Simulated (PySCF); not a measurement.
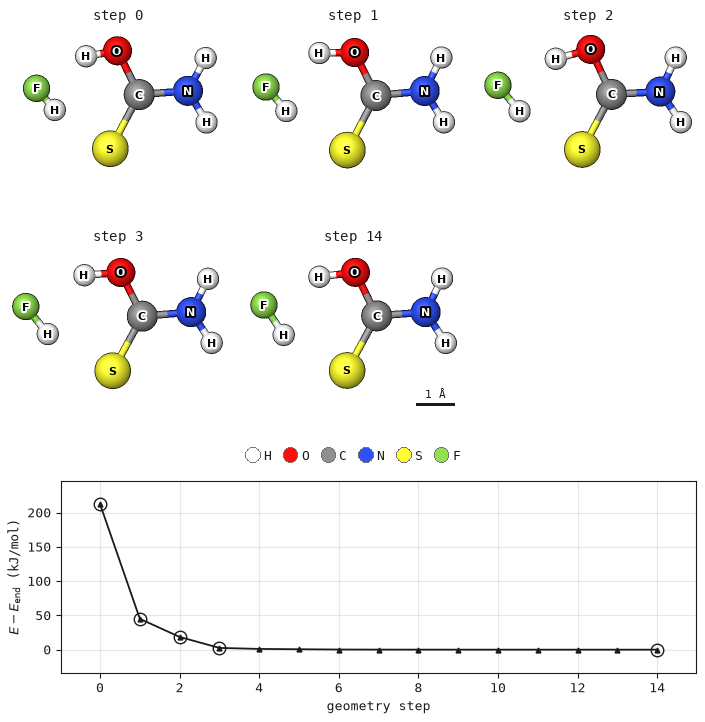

Frames of a relaxation of CH4FNOS (started from a transition state, displaced along its imaginary mode), marked on the history of the run. The picture is a ball-and-stick view, seen face on.

Theory: RKS PBE0-D4/def2-TZVP, density fitting in PySCF. 

> What happens along the run?

The energy falls by 212.4 kJ/mol in 14 geometry steps. The F atom moves most after the best rigid fit: 0.24 Å. Largest moves by element: F 0.24 Å, H 0.20 Å, O 0.08 Å, N 0.07 Å, C 0.07 Å, S 0.05 Å. Some distances before and after: F–H 0.767 → 0.974 Å, H–S 1.843 → 1.980 Å, H–O 0.861 → 0.985 Å, C–S 1.652 → 1.673 Å. Among the angles between lasting bonds that change: C–N–H 116.7° → 119.5°, H–O–C 107.1° → 109.7°, C–N–H 122.6° → 120.1°. From step 0 to 1: the F atom moves most (0.15 Å), energy −167.4 kJ/mol. From step 1 to 2: an H atom moves most (0.16 Å), energy −26.5 kJ/mol. From step 2 to 3: an H atom moves most (0.13 Å), energy −16.0 kJ/mol. From step 3 to 14: the F atom moves most (0.09 Å), energy −2.56 kJ/mol.

Timing: the PBE0-D4/def2-TZVP run behind this (9 atoms in its input) needed 3.4 min of wall time on 4 threads of Arm Neoverse V1. The host was shared with other jobs, which can slow a run.
